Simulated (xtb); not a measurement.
BH₅S: energy and gradient calculation

The run: energy and gradient calculation of BH₅S (B(H2S)H3). Method and program: GFN-FF (xtb 6.7.1).

The geometry comes from this level: GFN2-xTB.

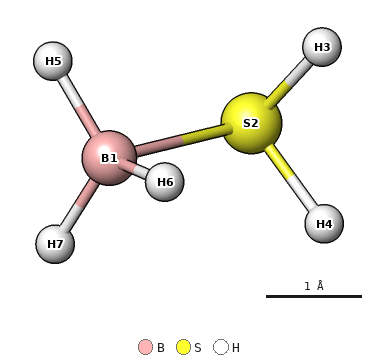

Figure 1. The structure (ball-and-stick view, seen at a tilt; atoms are numbered from 1 in the order of the input). Bond lengths as drawn: B–H 1.18 Å, B–S 2.04 Å and H–S 1.34 Å.

## Input file (coord)
```
$coord
      0.241185745286     -0.410524103314     -1.544076319170  b
      0.253317787006     -0.437112549887      2.310057906526  s
      0.956673850592      1.960609751560      2.674000260868  h
     -2.181556530052      0.127915561376      2.673679007427  h
      2.419208487485     -0.410032774521     -2.032627214170  h
     -0.856045934455      1.473173794975     -2.044230132575  h
     -0.832802303123     -2.304048577450     -2.036803508905  h
$end
```

## File .CHRG
```
0
```

## File .UHF
```
0
```

Machine: 1 thread of Intel Xeon (Granite Rapids), 176 GiB of memory available, shared host.

Launched with:
```bash
xtb coord --grad --gff > run.log 2> xtb.err
```

## What the program printed
```
* xtb version 6.7.1
   ID    Z sym.   atoms
    1    5 b      1
    2   16 s      2
    3    1 h      3-7

           -------------------------------------------------
          |                Calculation Setup                |
           -------------------------------------------------

          program call               : xtb coord --grad --gff
          coordinate file            : coord
          omp threads                :                     1

          charge from .CHRG file: 0

          ==================== Thresholds ====================
          CN  :   150.00000
          rep :   500.00000
          disp:  2500.00000
          HB1 :   250.00000
          HB2 :   450.00000

          Pauling EN used:
          Z : 1  EN :  2.20
          Z : 5  EN :  2.04
          Z :16  EN :  2.58
          electric field strengths (au): 0.000

           -------------------------------------------------
          |           Force Field Initialization            |
           -------------------------------------------------

          distances ...
          ----------------------------------------
          generating topology and atomic info file ...
          pair mat ...
          computing topology distances matrix with Floyd-Warshall algo ...
          making topology EEQ charges ...
          #fragments for EEQ constrain: 1
          ----------------------------------------
          generating topology and atomic info file ...
          pair mat ...
          computing topology distances matrix with Floyd-Warshall algo ...
          making topology EEQ charges ...
          #fragments for EEQ constrain: 1
          rings ...
          # BATM   12
          # H in HB   5

  atom   neighbors  erfCN metchar sp-hybrid imet pi  qest     coordinates
    1  b       4    3.42   0.03         3    0    0  -0.069    0.241186   -0.410524   -1.544076
    2  s       3    2.74   0.00         3    0    0  -0.125    0.253318   -0.437113    2.310058
    3  h       1    0.98   0.00         0    0    0   0.046    0.956674    1.960610    2.674000
    4  h       1    0.98   0.00         0    0    0   0.046   -2.181557    0.127916    2.673679
    5  h       1    0.96   0.01         0    0    0   0.034    2.419208   -0.410033   -2.032627
    6  h       1    0.96   0.01         0    0    0   0.034   -0.856046    1.473174   -2.044230
    7  h       1    0.96   0.01         0    0    0   0.034   -0.832802   -2.304049   -2.036804

          #atoms :   7
          #bonds :   6
          #angl  :   9
          #tors  :   6
          #nmol  :   1
          #optfrag :   1
           -------------------------------------------------
          |                   G F N - F F                   |
          |          A general generic force-field          |
          |                  Version 1.0.3                  |
           -------------------------------------------------
          Number of HB bonds (bound hydrogen)     0
          Number of HB bonds (unbound hydrogen)   0
          Number of XB bonds                      0

 E+G (total)                   0 d,  0 h,  0 min,  0.000 sec
 distance/D3 list               ...        0 min,  0.000 sec (  1.148%)
 non bonded repulsion           ...        0 min,  0.000 sec ( 17.777%)
 dCN                            ...        0 min,  0.000 sec (  2.913%)
 EEQ energy and q               ...        0 min,  0.000 sec ( 10.104%)
 D3                             ...        0 min,  0.000 sec ( 15.567%)
 EEQ gradient                   ...        0 min,  0.000 sec (  7.206%)
 bonds                          ...        0 min,  0.000 sec (  8.751%)
 bend and torsion               ...        0 min,  0.000 sec ( 13.327%)
 bonded ATM                     ...        0 min,  0.000 sec (  5.157%)
 HB/XB (incl list setup)        ...        0 min,  0.000 sec ( 10.891%)

         :::::::::::::::::::::::::::::::::::::::::::::::::::::
         ::                     SUMMARY                     ::
         :::::::::::::::::::::::::::::::::::::::::::::::::::::
         :: total energy              -0.621410955859 Eh    ::
         :: gradient norm              0.061125729217 Eh/a0 ::
         ::.................................................::
         :: bond energy               -0.643608645679 Eh    ::
         :: angle energy               0.008113047127 Eh    ::
         :: torsion energy             0.000059731988 Eh    ::
         :: repulsion energy           0.020400889419 Eh    ::
         :: electrostat energy        -0.004385312162 Eh    ::
         :: dispersion energy         -0.001984234142 Eh    ::
         :: HB energy                  0.000000000000 Eh    ::
         :: XB energy                  0.000000000000 Eh    ::
         :: bonded atm energy         -0.000006432411 Eh    ::
         :: external energy            0.000000000000 Eh    ::
         :: add. restraining           0.000000000000 Eh    ::
         :: total charge              -0.000000000000 e     ::
         :::::::::::::::::::::::::::::::::::::::::::::::::::::

           -------------------------------------------------
          |                Property Printout                |
           -------------------------------------------------

molecular dipole:
                 x           y           z       tot (Debye)
 q only:       -0.104       0.179      -0.205       0.740

           -------------------------------------------------
          | TOTAL ENERGY               -0.621410955859 Eh   |
          | GRADIENT NORM               0.061125729217 Eh/α |
           -------------------------------------------------
########################################################################
[WARNING] Runtime exception occurred
-1- gfnff_setup: Could not read topology file.
########################################################################

------------------------------------------------------------------------
------------------------------------------------------------------------
 total:
 *  cpu-time:     0 d,  0 h,  0 min,  0.002 sec
 * ratio c/w:     0.998 speedup
 SCF:
 *  cpu-time:     0 d,  0 h,  0 min,  0.000 sec
 * ratio c/w:     0.993 speedup
```

## Key numbers

```tsv
quantity	value
outcome	converged
total energy	−0.621411 hartree
dispersion energy	−0.001984 hartree
largest force	2.212 eV/Å
dipole moment	0.74 D
peak memory	0.068 GiB
```
